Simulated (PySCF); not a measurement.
CH₄FSi: single-point calculation

CH₄FSi, multiplicity 2, SMILES C[SiH]F, computed with RPBE/6-31G, UKS, dispersion D3(BJ) (PySCF 2.14.0).

The geometry comes from this level: PBE0-D4/def2-TZVP.

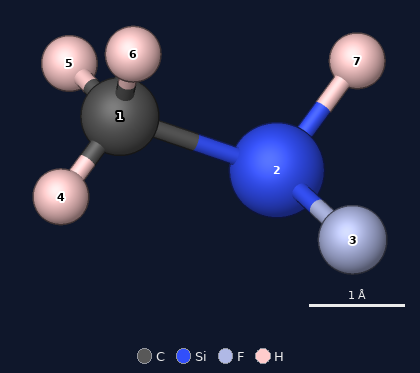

The structure as given in the input (ball-and-stick view, seen at a tilt; atoms are numbered from 1 in the order of the input). Bond lengths as drawn: C–H 1.09 Å, C–Si 1.86 Å, F–Si 1.61 Å and H–Si 1.49 Å.

**Input (job.py)**
```python
from pyscf import gto, dft

mol = gto.M(
    atom='''
C     -0.653500     0.389500    -0.298000
Si     0.917400    -0.594100    -0.104100
F      0.640700    -1.812800     0.909600
H     -1.444900    -0.207800    -0.754100
H     -0.470200     1.260900    -0.931700
H     -1.000700     0.738300     0.679600
H      2.011300     0.226000     0.498700
''',
    basis='6-31g',
    verbose=3,
    spin=1,
    max_memory=1860,
)

mf = dft.UKS(mol, xc='rpbe')
mf.max_cycle = 100
mf.disp = 'd3bj'
mf.kernel()
if not mf.converged:
    mf = mf.newton().run(mf.mo_coeff, mf.mo_occ)

energy = mf.e_tot
print(f'total energy: {energy:.8f} hartree')
```

Run as:
```bash
OMP_NUM_THREADS=1 python job.py
```

**Output**
```
WARN: HOMO -0.167835485598139 >= LUMO -0.167835485598136

converged SCF energy = -429.754276415005  <S^2> = 0.75078106  2S+1 = 2.0007809
total energy: -429.75427642 hartree
```

**Key numbers**

| quantity | value |
| --- | --- |
| outcome | converged |
| total energy | −429.754276 hartree |
| dispersion energy | −0.025243 hartree |
| basis functions | 39 |
| ⟨S²⟩ | 0.751 |
| dipole moment | 2.11 D |
| hardware | 1 thread of Arm Neoverse V1, 24 GiB of memory available, shared host |
| wall time | 4.8 s |
| peak memory | 0.24 GiB |
